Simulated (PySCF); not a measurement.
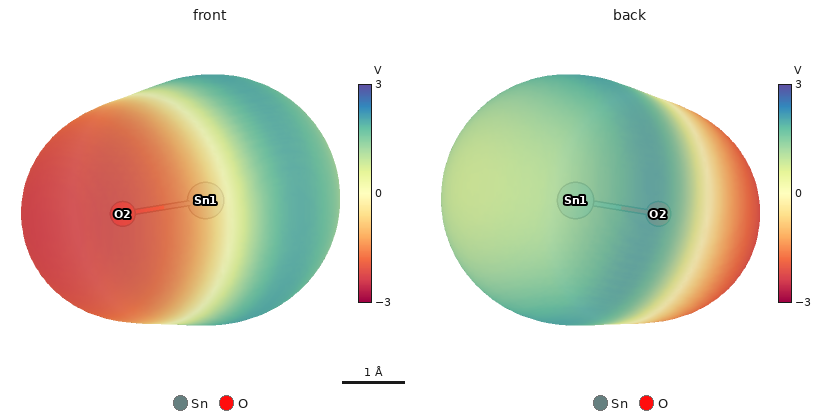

*SnO. The electrostatic potential painted on the density surface at 0.002 e/bohr³, seen from the front and from behind; the colour scale runs from red (negative) to blue (positive).*

Core potentials replace the inner electrons of Sn.

Theory: PySCF 2.14.0, PBE0/cc-pVTZ(-PP), non-relativistic Hamiltonian with scalar-relativistic core potentials where named, at a bond length of 1.830 Å.

```xyz
2

Sn    0.0000    0.0000   -0.2154
O     0.0000    0.0000    1.6146
```

### Which sites attract a positive test charge, and which a negative one?

A positive charge is drawn to the negative regions and a negative charge to the positive ones. The most negative region (about −2.3 V) lies over O2, the most positive (about +2.0 V) over Sn1. O2 is a likely acceptor of a hydrogen bond.
